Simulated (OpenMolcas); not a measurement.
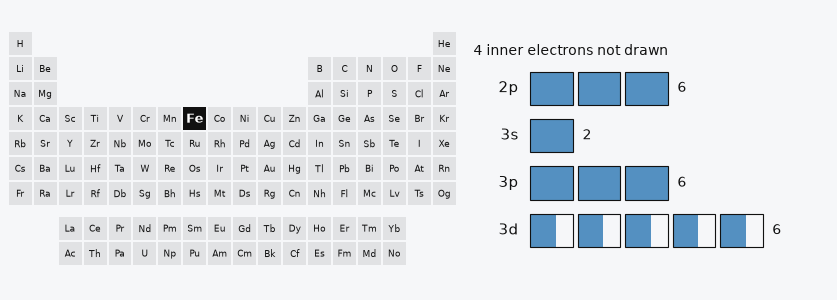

Left, the place of iron in the periodic table; right, the outer shells of the leading configuration of the lowest level: a box for each of the 2l + 1 orbitals, shaded by the share of the shell that is filled, with the electron count at the right.

## Multiconfigurational calculation: Fe²⁺ complex (part 1 of 2)

System: Fe²⁺ with 6 ligands (O; octahedron, 2.405 Å), embedded in CaO by model potentials and point charges, whose field is part of the energies.
Method: state-averaged CASSCF, active space 6 electrons in the shell 3d, basis ANO-RCC-VTZP on the metal and ANO-RCC-VDZP on the ligands, DKH2 scalar Hamiltonian, spin-orbit coupling by RASSI with atomic mean-field integrals (OpenMolcas).

Input:
```
&GATEWAY
Basis set
Fe.ANO-RCC-VTZP.
Fe1 0.0 0.0 0.0 Angstrom
End of basis
Basis set
O.ANO-RCC-VDZP.
L1 2.405000 0.000000 0.000000 Angstrom
L2 0.000000 2.405000 0.000000 Angstrom
L3 0.000000 0.000000 2.405000 Angstrom
End of basis
Basis set
Ca.EMB-AIMP.Pascual.13s7p.1s1p.ECP.CaO.
PseudoCharge
* 3 symmetry-unique lattice sites within 7.6 angstrom
End of basis
Basis set
Ca.EMB-AIMP.Pascual.0s.0s.ECP.CaO.
PseudoCharge
* 24 symmetry-unique lattice sites within 7.6 angstrom
End of basis
Basis set
O.EMB-AIMP.Pascual.0s.0s.ECP.CaO.
PseudoCharge
* 31 symmetry-unique lattice sites within 7.6 angstrom
End of basis
Symmetry
XYZ
AngMom=0.0 0.0 0.0
AMFI
RICD
XField
1037 Angstrom 0
* Evjen-weighted lattice charges
&SEWARD
&RASSCF
FileOrb=start.orb
Symmetry=1
Spin=5
nActEl=6 0 0
Inactive=18 21
Ras2=5 0
CIRoot=5 5 1
SDav=5
CIMx=300
Iter=150 100
PrWF=0.3
OrbListing=Nothing
MaxOrb=0
LevShft=1.0
>>> COPY $Project.JobIph JOB001
&RASSCF
FileOrb=start.orb
Symmetry=1
Spin=3
nActEl=6 0 0
Inactive=18 21
Ras2=5 0
CIRoot=45 45 1
SDav=45
CIMx=300
Iter=150 100
PrWF=0.3
OrbListing=Nothing
MaxOrb=0
LevShft=1.0
>>> COPY $Project.JobIph JOB002
&RASSCF
FileOrb=start.orb
Symmetry=1
Spin=1
nActEl=6 0 0
Inactive=18 21
Ras2=5 0
CIRoot=50 50 1
SDav=50
CIMx=300
Iter=150 100
PrWF=0.3
OrbListing=Nothing
MaxOrb=0
LevShft=1.0
>>> COPY $Project.JobIph JOB003
&RASSI
NrOfJobIphs=3 5 45 50
1 2 3 4 5
1 2 3 4 5 6 7 8 9 10 11 12 13 14 15 16 17 18 19 20 21 22 23 24 25 26 27
28 29 30 31 32 33 34 35 36 37 38 39 40 41 42 43 44 45
1 2 3 4 5 6 7 8 9 10 11 12 13 14 15 16 17 18 19 20 21 22 23 24 25 26 27
28 29 30 31 32 33 34 35 36 37 38 39 40 41 42 43 44 45 46 47 48 49 50
IphNames
JOB001
JOB002
JOB003
EJob
SpinOrbit
DIPRint=1.0
SOCoupling=1000.0
Subsets=2
Property=9
'ANGMOM' 1 'ANGMOM' 2 'ANGMOM' 3 'MLTPL  1' 1 'MLTPL  1' 2 'MLTPL  1' 3
'AMFI' 1 'AMFI' 2 'AMFI' 3
SOProperty=3
'ANGMOM' 1 'ANGMOM' 2 'ANGMOM' 3
```

The file start.orb holds starting orbitals from an earlier step. A driver script formed the levels outside the program, from RASSI's spin-orbit matrix and the active-space energies, averaged over the components of each term or state.

Hardware: 1 thread of Arm Neoverse V1, 24 GiB of memory available, shared host.

Run as:
```bash
OMP_NUM_THREADS=1 MOLCAS_MEM=2457 MOLCAS_PROJECT=a pymolcas a.inp > a.log  # once for each step of the input, in one work folder
```

Output (extracts):
```
--- SEWARD ---
Basis set label: FE.ANO-RCC...6S5P3D2F1G.

      Electronic valence basis set:
      ------------------
      Associated Effective Charge  26.000000 au
      Associated Actual Charge     26.000000 au
      Nuclear Model: Point charge

      Shell  nPrim  nBasis  Cartesian Spherical Contaminant
         s      21       6        X
         p      15       5        X
         d      10       3                 X
         f       6       2                 X
         g       4       1                 X
                  Relativistic Douglas-Kroll-Hess integrals:
                    - DKH order of Hamiltonian: 2
                    - DKH order of Properties : 0
                  Atomic mean-field integrals
--- RASSCF ---
Wave function specifications:
      -----------------------------

      Number of closed shell electrons          78
      Number of electrons in active shells       6
      Max number of holes in RAS1 space          0
      Max nr of electrons in RAS3 space          0
      Number of inactive orbitals               39
      Number of active orbitals                  5
      Number of secondary orbitals             123
      Spin quantum number                      2.0
      State symmetry                             1
Orbital specifications:
      -----------------------

      Symmetry species                           1   2
                                                ag  au
      Frozen orbitals                            0   0
      Inactive orbitals                         18  21
      Active orbitals                            5   0
      RAS1 orbitals                              0   0
      RAS2 orbitals                              5   0
      RAS3 orbitals                              0   0
      Secondary orbitals                        61  62
      Deleted orbitals                           0   0
      Number of basis functions                 84  83
      Number of CSFs                             5
      Number of root(s) required                 5
      Iter CI   SX   CI       RASSCF       Energy    max ROT     max BLB   max BLB  Level Ln srch  Step   QN
          iter iter root      energy       change     param      element    value   shift minimum  type update
 Nr of preliminary CI iterations:   1
      Total energies have been shifted. Add                -1000.00 au
        1   1   12    0  -726.76445726    0.00E+00   6.52E-02   19  64 2 -4.98E-01*  1.36   0.00    SX    NO
        2   1   13    0  -728.28192158   -1.52E+00* -4.74E-02    9  22 2  1.98E-01*  1.06   0.00    SX    NO
        3   1   12    0  -728.63855297   -3.57E-01* -2.99E-02   21  24 2  1.05E-01*  0.91   0.00    SX    NO
        4   1   12    0  -728.70563363   -6.71E-02* -1.87E-02   21  24 2  6.31E-02*  0.86   0.00    SX    NO
        5   1   12    0  -728.72816368   -2.25E-02* -2.35E-02   21  24 2  4.12E-02*  0.84   2.49    LS   YES
        6   1   12    0  -728.74055135   -1.24E-02*  8.82E-03    6  24 1  1.51E-02*  0.81   1.19    QN   YES
        7   1   11    0  -728.74302505   -2.47E-03*  6.90E-03    6  24 1  7.48E-03*  0.81   1.82    LS   YES
        8   1   10    0  -728.74365605   -6.31E-04* -2.71E-03    9  81 2  6.22E-03*  0.81   1.05    QN   YES
        9   1   10    0  -728.74405644   -4.00E-04* -1.38E-03    9  81 2  2.53E-03*  0.81   1.40    QN   YES
       10   1    9    0  -728.74411382   -5.74E-05* -3.24E-04   19  25 1  6.70E-04*  0.81   1.09    QN   YES
       11   1    8    0  -728.74411804   -4.23E-06* -1.37E-04    6  34 2  4.85E-04*  0.81   1.24    QN   YES
       12   1    7    0  -728.74411888   -8.36E-07*  3.32E-05    9  22 2 -8.63E-05   0.81   1.11    QN   YES
       13   1    6    0  -728.74411900   -1.20E-07* -2.66E-05    9  22 2 -4.26E-05   0.81   1.12    QN   YES
       14   1    5    0  -728.74411902   -1.82E-08* -4.55E-06   18  73 1 -1.06E-05   0.81   1.16    QN   YES
       15   1    5    0  -728.74411904   -2.38E-08*  1.86E-06    6  24 1  3.77E-06   0.81   1.00    QN   YES
       16   1    4    0  -728.74411904   -5.71E-10   8.27E-07    6  24 1  1.57E-06   0.81   1.01    QN   YES
      Convergence after 16 iterations
       17   1    4    0  -728.74411904    5.91E-11   8.27E-07    6  24 1  5.74E-07   0.81   1.01    QN   YES
      Natural orbitals and occupation numbers for root  1
      sym 1:   2.000000   1.000000   1.000000   1.000000   1.000000
      Natural orbitals and occupation numbers for root  2
      sym 1:   2.000000   1.000000   1.000000   1.000000   1.000000
      Natural orbitals and occupation numbers for root  3
      sym 1:   1.000000   2.000000   1.000000   1.000000   1.000000
::    RASSCF root number  1 Total energy:  -1728.75558673
::    RASSCF root number  2 Total energy:  -1728.75558673
::    RASSCF root number  3 Total energy:  -1728.75558673
::    RASSCF root number  4 Total energy:  -1728.72691751
::    RASSCF root number  5 Total energy:  -1728.72691751
--- RASSCF ---
Wave function specifications:
      -----------------------------

      Number of closed shell electrons          78
      Number of electrons in active shells       6
      Max number of holes in RAS1 space          0
      Max nr of electrons in RAS3 space          0
      Number of inactive orbitals               39
      Number of active orbitals                  5
      Number of secondary orbitals             123
      Spin quantum number                      1.0
      State symmetry                             1
Orbital specifications:
      -----------------------

      Symmetry species                           1   2
                                                ag  au
      Frozen orbitals                            0   0
      Inactive orbitals                         18  21
      Active orbitals                            5   0
      RAS1 orbitals                              0   0
      RAS2 orbitals                              5   0
      RAS3 orbitals                              0   0
      Secondary orbitals                        61  62
      Deleted orbitals                           0   0
      Number of basis functions                 84  83
      Number of CSFs                            45
      Number of root(s) required                45
      Iter CI   SX   CI       RASSCF       Energy    max ROT     max BLB   max BLB  Level Ln srch  Step   QN
          iter iter root      energy       change     param      element    value   shift minimum  type update
 Nr of preliminary CI iterations:   1
      Total energies have been shifted. Add                -1000.00 au
        1   1   10    0  -728.59302095    0.00E+00  -9.02E-03   23  29 1 -1.90E-02*  0.81   0.00    SX    NO
        2   1   10    0  -728.59415917   -1.14E-03*  6.80E-03    7  32 2 -1.23E-02*  0.82   0.00    SX    NO
        3   1    9    0  -728.59443332   -2.74E-04* -3.28E-03   20  26 1 -3.87E-03*  0.82   0.00    SX    NO
        4   1    9    0  -728.59451047   -7.71E-05* -2.18E-03    7  32 2 -2.06E-03*  0.82   0.00    SX    NO
        5   1    9    0  -728.59453362   -2.32E-05* -2.01E-03   20  26 1 -9.71E-04*  0.82   1.93    LS   YES
        6   1    9    0  -728.59454050   -6.88E-06* -7.67E-04    7  32 2  2.04E-03*  0.82   0.99    QN   YES
        7   1    7    0  -728.59454417   -3.67E-06*  9.69E-05   23  29 1  3.38E-04*  0.82   0.86    QN   YES
        8   1    6    0  -728.59454440   -2.28E-07* -3.78E-05   23  29 1  6.78E-05   0.82   1.11    QN   YES
        9   1    6    0  -728.59454446   -6.67E-08*  2.59E-05   10  24 1 -3.35E-05   0.82   1.05    QN   YES
       10   1    5    0  -728.59454448   -1.19E-08* -6.25E-06   10  24 1 -1.32E-05   0.82   1.03    QN   YES
       11   1    4    0  -728.59454449   -1.48E-08*  3.39E-06   10  24 1 -5.74E-06   0.82   1.00    QN   YES
       12   1    4    0  -728.59454449   -3.79E-10  -9.25E-07   10  24 1 -1.56E-06   0.82   1.01    QN   YES
      Convergence after 12 iterations
       13   1    4    0  -728.59454449   -8.05E-11  -9.25E-07   10  24 1 -4.43E-07   0.82   1.01    QN   YES
      Natural orbitals and occupation numbers for root  1
      sym 1:   1.897704   1.061847   0.098939   1.897880   1.043630
      Natural orbitals and occupation numbers for root  2
      sym 1:   1.897880   1.897720   1.043649   1.061831   0.098920
      Natural orbitals and occupation numbers for root  3
      sym 1:   1.061700   1.897851   0.098770   1.897875   1.043803
::    RASSCF root number  1 Total energy:  -1728.67442650
::    RASSCF root number  2 Total energy:  -1728.67442650
::    RASSCF root number  3 Total energy:  -1728.67442650
::    RASSCF root number  4 Total energy:  -1728.66243789
::    RASSCF root number  5 Total energy:  -1728.66243789
::    RASSCF root number  6 Total energy:  -1728.66243789
::    RASSCF root number  7 Total energy:  -1728.65253603
::    RASSCF root number  8 Total energy:  -1728.65253603
::    RASSCF root number  9 Total energy:  -1728.65253603
::    RASSCF root number 10 Total energy:  -1728.64132045
::    RASSCF root number 11 Total energy:  -1728.64132045
::    RASSCF root number 12 Total energy:  -1728.64028098
::    RASSCF root number 13 Total energy:  -1728.64028098
::    RASSCF root number 14 Total energy:  -1728.64028098
::    RASSCF root number 15 Total energy:  -1728.63780079
::    RASSCF root number 16 Total energy:  -1728.63780079
::    RASSCF root number 17 Total energy:  -1728.63780079
::    RASSCF root number 18 Total energy:  -1728.62259622
::    RASSCF root number 19 Total energy:  -1728.62220392
::    RASSCF root number 20 Total energy:  -1728.62220392
::    RASSCF root number 21 Total energy:  -1728.62220392
::    RASSCF root number 22 Total energy:  -1728.62050739
::    RASSCF root number 23 Total energy:  -1728.62050739
::    RASSCF root number 24 Total energy:  -1728.62050739
::    RASSCF root number 25 Total energy:  -1728.61584772
::    RASSCF root number 26 Total energy:  -1728.61584772
::    RASSCF root number 27 Total energy:  -1728.60447845
::    RASSCF root number 28 Total energy:  -1728.59584551
::    RASSCF root number 29 Total energy:  -1728.59584551
::    RASSCF root number 30 Total energy:  -1728.59584551
--- RASSCF ---
Wave function specifications:
      -----------------------------

      Number of closed shell electrons          78
      Number of electrons in active shells       6
      Max number of holes in RAS1 space          0
      Max nr of electrons in RAS3 space          0
      Number of inactive orbitals               39
      Number of active orbitals                  5
      Number of secondary orbitals             123
      Spin quantum number                      0.0
      State symmetry                             1
Orbital specifications:
      -----------------------

      Symmetry species                           1   2
                                                ag  au
      Frozen orbitals                            0   0
      Inactive orbitals                         18  21
      Active orbitals                            5   0
      RAS1 orbitals                              0   0
      RAS2 orbitals                              5   0
      RAS3 orbitals                              0   0
      Secondary orbitals                        61  62
      Deleted orbitals                           0   0
      Number of basis functions                 84  83
      Number of CSFs                            50
      Number of root(s) required                50
      Iter CI   SX   CI       RASSCF       Energy    max ROT     max BLB   max BLB  Level Ln srch  Step   QN
          iter iter root      energy       change     param      element    value   shift minimum  type update
 Nr of preliminary CI iterations:   1
      Total energies have been shifted. Add                -1000.00 au
        1   1    9    0  -728.52057476    0.00E+00   4.46E-03   20  26 1 -9.08E-03*  0.82   0.00    SX    NO
        2   1    9    0  -728.52089738   -3.23E-04* -3.50E-03    9  34 2 -5.90E-03*  0.82   0.00    SX    NO
        3   1    9    0  -728.52098858   -9.12E-05*  1.81E-03   20  26 1 -2.13E-03*  0.82   0.00    SX    NO
        4   1    8    0  -728.52101800   -2.94E-05* -1.24E-03    9  34 2 -1.03E-03*  0.82   0.00    SX    NO
        5   1    8    0  -728.52102810   -1.01E-05* -1.37E-03   20  26 1 -5.96E-04*  0.82   2.11    LS   YES
        6   1    8    0  -728.52103223   -4.12E-06*  4.57E-04    7  32 2  1.24E-03*  0.82   1.06    QN   YES
        7   1    7    0  -728.52103358   -1.36E-06*  7.05E-05    9  34 2 -2.14E-04*  0.82   0.82    QN   YES
        8   1    6    0  -728.52103371   -1.32E-07* -3.36E-05   10  24 1 -7.59E-05   0.82   1.12    QN   YES
        9   1    5    0  -728.52103377   -5.20E-08*  3.06E-05   10  24 1 -4.61E-05   0.82   1.04    QN   YES
       10   1    5    0  -728.52103377   -4.04E-09   8.14E-06   10  24 1 -1.57E-05   0.82   1.21    QN   YES
      Convergence after 10 iterations
       11   1    5    0  -728.52103379   -2.13E-08*  8.14E-06   10  24 1 -6.78E-06   0.82   1.21    QN   YES
      Natural orbitals and occupation numbers for root  1
      sym 1:   0.094916   1.936723   0.094916   1.936723   1.936723
      Natural orbitals and occupation numbers for root  2
      sym 1:   0.083848   1.955417   1.000172   1.956783   1.003780
      Natural orbitals and occupation numbers for root  3
      sym 1:   0.998543   1.005491   0.085471   1.953772   1.956723
::    RASSCF root number  1 Total energy:  -1728.64960591
::    RASSCF root number  2 Total energy:  -1728.62977675
::    RASSCF root number  3 Total energy:  -1728.62977675
::    RASSCF root number  4 Total energy:  -1728.62977675
::    RASSCF root number  5 Total energy:  -1728.61116987
::    RASSCF root number  6 Total energy:  -1728.61116987
::    RASSCF root number  7 Total energy:  -1728.61116987
::    RASSCF root number  8 Total energy:  -1728.60174979
::    RASSCF root number  9 Total energy:  -1728.60174979
::    RASSCF root number 10 Total energy:  -1728.59744320
::    RASSCF root number 11 Total energy:  -1728.59102400
::    RASSCF root number 12 Total energy:  -1728.59102400
::    RASSCF root number 13 Total energy:  -1728.59102400
::    RASSCF root number 14 Total energy:  -1728.58899082
::    RASSCF root number 15 Total energy:  -1728.58873253
::    RASSCF root number 16 Total energy:  -1728.58873253
::    RASSCF root number 17 Total energy:  -1728.58873253
::    RASSCF root number 18 Total energy:  -1728.57498914
::    RASSCF root number 19 Total energy:  -1728.57498914
::    RASSCF root number 20 Total energy:  -1728.56938220
::    RASSCF root number 21 Total energy:  -1728.56938220
::    RASSCF root number 22 Total energy:  -1728.56938220
::    RASSCF root number 23 Total energy:  -1728.56133054
::    RASSCF root number 24 Total energy:  -1728.56133054
::    RASSCF root number 25 Total energy:  -1728.56133054
::    RASSCF root number 26 Total energy:  -1728.55255864
::    RASSCF root number 27 Total energy:  -1728.53539382
::    RASSCF root number 28 Total energy:  -1728.53539382
::    RASSCF root number 29 Total energy:  -1728.52562625
::    RASSCF root number 30 Total energy:  -1728.51801652
```

(Continued in part 2.) Outcome of the run: converged.

The OpenMolcas run behind this (19 atoms in its input) took 64 s of wall time on one thread of Arm Neoverse V1. The machine was shared, so the time is rough.
